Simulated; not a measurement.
## Nudged elastic band of CH$_{10}$AsNSi (part 2 of 2)

The same run, continued: CH$_{10}$AsNSi; RHF/def2-SVP. It belongs to a series of runs on one base structure; here: band between the two ends.

Geometry of the input (Å):
```
Si -0.0696  -1.1310  -1.2360
C  0.6675  -1.9539  0.2858
H  0.3964  -1.8779  -2.4394
H  -1.5517  -1.2049  -1.2281
N  0.3521  0.5520  -1.2440
H  -1.7079  1.5956  1.3826
As -0.8364  2.8203  1.2679
H  1.7591  -1.8878  0.2774
H  0.4019  -3.0132  0.3212
H  0.3077  -1.4776  1.2005
H  -0.1457  1.1869  -1.8392
H  1.3143  0.8277  -1.1792
H  0.3916  2.1581  1.8401
H  -1.2791  3.4059  2.5906
```

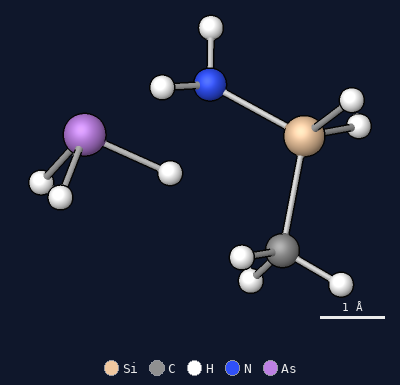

Fig. 1: The starting structure (ball-and-stick view, seen at a tilt).

Output, continued:
```
NEB iter  44: max|band force component| = 7.150e-2 eV/Å  barrier→ = 3.6128 eV  barrier← = 3.8241 eV  CI = image 4  Δτ_max = 0.0121 Å  (204 SCF iters)
the calculation of the forces begins
reference -71317.13191259 eV, -2620.8562572995 hartree; 35, 35 occupied and 93, 93 virtual orbitals, 1380 factors
1387 factors; integrals over basis functions are off by at most 1.1e-3 eV
mean field -71313.31043532 eV, -2620.7158206001 hartree, gradient 1.8e-5 eV, S^2 0.000000; 1 other end points of the search recorded, 0 dependent functions left out
the calculation of the forces begins
reference -71313.31043532 eV, -2620.7158206001 hartree; 35, 35 occupied and 93, 93 virtual orbitals, 1387 factors
NEB iter  45: max|band force component| = 4.008e-2 eV/Å  barrier→ = 3.6125 eV  barrier← = 3.8238 eV  CI = image 4  Δτ_max = 0.0000 Å  (413 SCF iters)
```

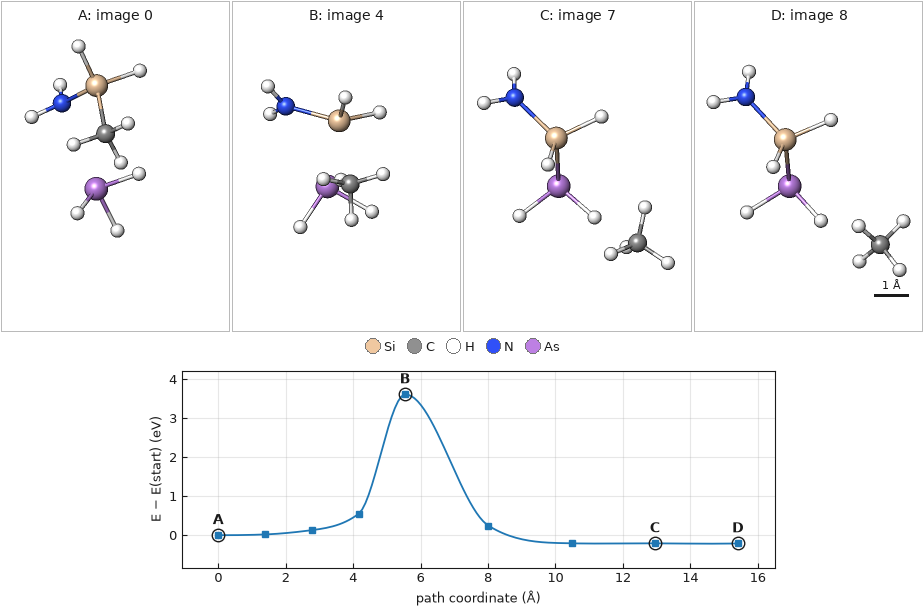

Fig. 2: Images of the last band (counted from 0; ball-and-stick, seen at a tilt) above the energy along the path; the line is a cubic interpolation that uses the forces. The highest image is number 4, 3.612 eV above the start and 3.824 eV above the end (the climbing image); the end lies 0.211 eV below the start. The path is 15.42 Å long. The band converged in 45 iterations.

```
Total energy: -71313.31043532 eV, -2620.7158206001 hartree
Atom 0 at    -0.235149    -0.470781    -0.988422 Å, force    -0.007387    -0.020072     0.001150 eV/Å
Atom 1 at     0.515578    -1.153922     0.907051 Å, force     0.012118    -0.033635     0.022972 eV/Å
Atom 2 at     0.354274    -1.685749    -1.614923 Å, force    -0.006573     0.007636     0.006572 eV/Å
Atom 3 at    -1.684453    -0.658109    -0.946936 Å, force     0.002204     0.010410    -0.000533 eV/Å
Atom 4 at     0.594305     0.765290    -1.780430 Å, force     0.017870     0.001548    -0.037123 eV/Å
Atom 5 at    -0.118889    -0.049359     0.721759 Å, force    -0.000116     0.028140    -0.000195 eV/Å
Atom 6 at    -1.144524     1.826744     0.816969 Å, force     0.006012     0.002462     0.001045 eV/Å
Atom 7 at     1.550651    -1.233168     0.579950 Å, force     0.000683     0.006912    -0.006908 eV/Å
Atom 8 at    -0.002076    -2.110993     0.852971 Å, force     0.004862     0.001343    -0.001777 eV/Å
Atom 9 at     0.511608    -0.823406     1.946566 Å, force    -0.005337    -0.000177    -0.003217 eV/Å
Atom 10 at     0.423288     1.743672    -1.668642 Å, force    -0.014461    -0.000702     0.015218 eV/Å
Atom 11 at     1.277936     0.544046    -2.477999 Å, force    -0.000016     0.000291     0.002724 eV/Å
Atom 12 at    -0.035719     2.167775     1.795858 Å, force    -0.003643    -0.004801     0.005624 eV/Å
Atom 13 at    -2.006729     1.138158     1.856327 Å, force    -0.006214     0.000645    -0.005553 eV/Å
Dipole moment:     0.635113    -0.797680    -0.355250 e Å
this run last wrote the band of iteration 45 to [file]
```

The last band as extended XYZ (Å, eV, eV/Å):
```
14
Properties=species:S:1:pos:R:3:forces:R:3 image=0 energy=-71316.92292
Si   -0.0696   -1.1310   -1.2360    0.0006   0.0035  -0.0003
C     0.6675   -1.9539    0.2858    0.0056   0.0112  -0.0020
H     0.3964   -1.8779   -2.4394   -0.0051   0.0079   0.0108
H    -1.5517   -1.2049   -1.2281    0.0126   0.0014   0.0007
N     0.3521    0.5520   -1.2440    0.0153   0.0004  -0.0038
H    -1.7079    1.5956    1.3826   -0.0015  -0.0015   0.0005
As   -0.8364    2.8203    1.2679    0.0018   0.0016  -0.0042
H     1.7591   -1.8878    0.2774   -0.0108  -0.0003  -0.0022
H     0.4019   -3.0132    0.3212   -0.0011   0.0005   0.0014
H     0.3077   -1.4776    1.2005    0.0013  -0.0071  -0.0091
H    -0.1457    1.1869   -1.8392   -0.0024  -0.0102   0.0021
H     1.3143    0.8277   -1.1792   -0.0157  -0.0077   0.0029
H     0.3916    2.1581    1.8401    0.0038  -0.0032  -0.0008
H    -1.2791    3.4059    2.5906   -0.0045   0.0035   0.0039
14
Properties=species:S:1:pos:R:3:forces:R:3 image=1 energy=-71316.90375
Si   -0.1106   -1.0152   -1.1862   -0.0091  -0.0100  -0.0077
C     0.6349   -1.7425    0.3788    0.0041  -0.0098   0.0135
H     0.1492   -1.9638   -2.3058    0.0023   0.0024  -0.0029
H    -1.5827   -0.8755   -1.0692    0.0008  -0.0052  -0.0015
N     0.5201    0.5782   -1.4493   -0.0055  -0.0004   0.0056
H    -1.3811    1.0923    1.3151   -0.0133   0.0029   0.0108
As   -1.0227    2.5553    1.3178    0.0023   0.0022   0.0007
H     1.7169   -1.8643    0.2804    0.0039   0.0005  -0.0072
H     0.2100   -2.7272    0.5884    0.0063  -0.0068  -0.0068
H     0.4456   -1.0976    1.2391    0.0011  -0.0071  -0.0046
H     0.0318    1.2086   -2.0565    0.0035   0.0029  -0.0056
H     1.5094    0.7232   -1.5223   -0.0009   0.0129   0.0141
H     0.4067    2.3366    1.7460    0.0080  -0.0089  -0.0060
H    -1.5275    2.7921    2.7237   -0.0034   0.0244  -0.0024
14
Properties=species:S:1:pos:R:3:forces:R:3 image=2 energy=-71316.79410
Si   -0.0867   -0.9534   -1.1417    0.0020  -0.0273  -0.0175
C     0.6320   -1.6198    0.4670    0.0243  -0.0316   0.0029
H     0.0818   -2.0113   -2.1733    0.0008  -0.0159  -0.0219
H    -1.5374   -0.6895   -0.9691    0.0124  -0.0143  -0.0115
N     0.6374    0.5338   -1.6497   -0.0111  -0.0204   0.0084
H    -0.8774    0.9920    1.0174   -0.0486   0.0294   0.0170
As   -1.1066    2.4342    1.3640   -0.0190   0.0275   0.0193
H     1.6987   -1.8330    0.3594    0.0065  -0.0118  -0.0166
H     0.1332   -2.5507    0.7499    0.0091  -0.0201  -0.0129
H     0.5183   -0.9131    1.2911    0.0060  -0.0037  -0.0305
H     0.0825    1.3494   -1.8161   -0.0208  -0.0145  -0.0323
H     1.4842    0.5567   -2.1820    0.0342   0.0135   0.0266
H     0.2207    2.5909    2.0634    0.0017   0.0226   0.0376
H    -1.8806    2.1139    2.6199    0.0026   0.0664   0.0315
14
Properties=species:S:1:pos:R:3:forces:R:3 image=3 energy=-71316.37453
Si   -0.0903   -0.7778   -1.0103    0.1058  -0.1925  -0.0119
C     0.5978   -1.3876    0.6556    0.0484  -0.1181  -0.1247
H     0.2345   -1.8825   -1.9365   -0.0147  -0.1134  -0.1699
H    -1.5697   -0.6427   -0.9151    0.0867  -0.0217  -0.0074
N     0.6317    0.6262   -1.7149    0.0447  -0.0502   0.0283
H    -0.4558    0.7446    0.8073   -0.1997   0.4497   0.0436
As   -1.1263    2.0496    1.0916   -0.0325   0.1125   0.1254
H     1.6728   -1.5367    0.5398    0.0786  -0.1430   0.0040
H     0.1324   -2.3594    0.8401    0.0963  -0.1354   0.0009
H     0.4546   -0.7947    1.5595   -0.0489   0.0331  -0.2092
H     0.3445    1.5758   -1.5879   -0.0452  -0.0990   0.0511
H     1.2351    0.5291   -2.5068    0.0030  -0.0150   0.0012
H    -0.0348    2.4381    2.0550   -0.0670   0.1567   0.1581
H    -2.0264    1.4182    2.1227   -0.0553   0.1363   0.1105
14
Properties=species:S:1:pos:R:3:forces:R:3 image=4 energy=-71313.31044
Si   -0.2351   -0.4708   -0.9884   -0.0074  -0.0201   0.0011
C     0.5156   -1.1539    0.9071    0.0121  -0.0336   0.0230
H     0.3543   -1.6857   -1.6149   -0.0066   0.0076   0.0066
H    -1.6845   -0.6581   -0.9469    0.0022   0.0104  -0.0005
N     0.5943    0.7653   -1.7804    0.0179   0.0015  -0.0371
H    -0.1189   -0.0494    0.7218   -0.0001   0.0281  -0.0002
As   -1.1445    1.8267    0.8170    0.0060   0.0025   0.0010
H     1.5507   -1.2332    0.5799    0.0007   0.0069  -0.0069
H    -0.0021   -2.1110    0.8530    0.0049   0.0013  -0.0018
H     0.5116   -0.8234    1.9466   -0.0053  -0.0002  -0.0032
H     0.4233    1.7437   -1.6686   -0.0145  -0.0007   0.0152
H     1.2779    0.5440   -2.4780    0.0000   0.0003   0.0027
H    -0.0357    2.1678    1.7959   -0.0036  -0.0048   0.0056
H    -2.0067    1.1382    1.8563   -0.0062   0.0006  -0.0056
14
Properties=species:S:1:pos:R:3:forces:R:3 image=5 energy=-71316.67578
Si   -0.6395    0.2264   -1.1778   -0.0966   0.1907  -0.0749
C     0.6728   -1.4806    1.4528    0.0838  -0.0830   0.1629
H    -0.1289   -1.1478   -1.0018   -0.1100   0.1340   0.1886
H    -1.9574    0.0334   -1.8268   -0.0795   0.1458  -0.2295
N     0.6100    1.0532   -2.0132   -0.0046   0.0831  -0.0722
H     0.1572   -0.5428    1.2966    0.0762  -0.1293   0.1613
As   -1.2063    1.8126    0.5538   -0.0399  -0.0163  -0.0803
H     1.5840   -1.4884    0.8550    0.0291  -0.0400   0.0782
H     0.0270   -2.2997    1.1390    0.0430  -0.0415   0.0962
H     0.9092   -1.5638    2.5087    0.1264  -0.1713   0.1559
H     0.6618    2.0493   -2.0631    0.0226   0.0714  -0.1231
H     1.2705    0.5983   -2.6107   -0.0349   0.0032  -0.0390
H     0.0486    1.7991    1.3924   -0.0030  -0.0819  -0.1258
H    -2.0090    0.9511    1.4953   -0.0126  -0.0651  -0.0983
14
Properties=species:S:1:pos:R:3:forces:R:3 image=6 energy=-71317.13135
Si   -0.5079    0.7001   -1.3263    0.0082  -0.0236   0.0379
C     0.5004   -2.1622    1.8788    0.0025  -0.0117  -0.0073
H     0.1806   -0.5478   -0.9335    0.0055   0.0035  -0.0069
H    -1.8501    0.3183   -1.8402   -0.0132   0.0222  -0.0110
N     0.5166    1.5249   -2.4375    0.0117   0.0166  -0.0064
H     0.1618   -1.1361    2.0160    0.0009  -0.0123   0.0213
As   -0.9098    2.1904    0.4883   -0.0299   0.0188  -0.0040
H     1.4360   -2.1608    1.3204    0.0043  -0.0101   0.0098
H    -0.2518   -2.7205    1.3218   -0.0002  -0.0031   0.0039
H     0.6550   -2.6302    2.8503    0.0040  -0.0013   0.0129
H     0.3288    2.4606   -2.7389   -0.0051   0.0076  -0.0201
H     1.0652    1.0234   -3.1081    0.0027   0.0029  -0.0174
H     0.3924    1.9293    1.2032    0.0078  -0.0147  -0.0065
H    -1.7171    1.2106    1.3060    0.0006   0.0053  -0.0062
14
Properties=species:S:1:pos:R:3:forces:R:3 image=7 energy=-71317.13191
Si   -0.2873    0.8274   -1.2533    0.0266   0.0008   0.0091
C     0.2763   -2.5669    1.9239   -0.0019   0.0018   0.0011
H     0.8263   -0.0388   -0.8090    0.0003  -0.0044  -0.0061
H    -1.5110    0.0174   -1.4585   -0.0021   0.0084   0.0033
N     0.2019    1.5647   -2.7304   -0.0095  -0.0001  -0.0037
H     0.0329   -1.5244    2.1268    0.0026   0.0005   0.0025
As   -0.8600    2.4198    0.4423   -0.0186   0.0110   0.0094
H     1.3587   -2.6834    1.8750   -0.0026  -0.0023   0.0019
H    -0.1640   -2.8641    0.9724   -0.0004  -0.0031   0.0005
H    -0.1222   -3.1940    2.7209    0.0020  -0.0049   0.0003
H    -0.4035    2.1580   -3.2627    0.0009  -0.0011  -0.0023
H     1.1659    1.7501   -2.9242    0.0013   0.0030   0.0033
H     0.5610    2.7388    0.8443    0.0027  -0.0075  -0.0149
H    -1.0747    1.3957    1.5325   -0.0013  -0.0021  -0.0044
14
Properties=species:S:1:pos:R:3:forces:R:3 image=8 energy=-71317.13423
Si   -0.2772    0.9183   -1.2632    0.0037  -0.0016   0.0067
C     0.3530   -2.7672    1.9825   -0.0086  -0.0072   0.0029
H     0.9593    0.1927   -0.8981    0.0043   0.0001  -0.0017
H    -1.4118   -0.0278   -1.3670   -0.0065  -0.0023  -0.0023
N    -0.0026    1.6747   -2.7858    0.0061   0.0020  -0.0152
H     0.5926   -1.7831    2.3852   -0.0046  -0.0060  -0.0001
As   -0.8897    2.4622    0.4629   -0.0123   0.0065  -0.0046
H     0.5359   -3.5256    2.7441   -0.0030   0.0139  -0.0147
H     0.9800   -2.9655    1.1134   -0.0052  -0.0024   0.0060
H    -0.6964   -2.7945    1.6875    0.0209   0.0013   0.0064
H    -0.7333    2.1328   -3.2944    0.0086  -0.0020   0.0070
H     0.8986    2.0366   -3.0288   -0.0125   0.0004  -0.0017
H     0.5073    2.9953    0.6788    0.0086   0.0023   0.0033
H    -0.8155    1.4512    1.5830    0.0004  -0.0051   0.0079
```

Summary:

- outcome: converged
- highest image above the start: 3.612 eV
- highest image above the end: 3.824 eV
- hardware: 2 threads of Arm Neoverse V2, 24 GiB of memory available, shared host
- wall time: 9.9 min (CPU time 19 min)
- peak memory: 0.34 GiB

Whether the highest image is a saddle point, and of what order, was not checked.
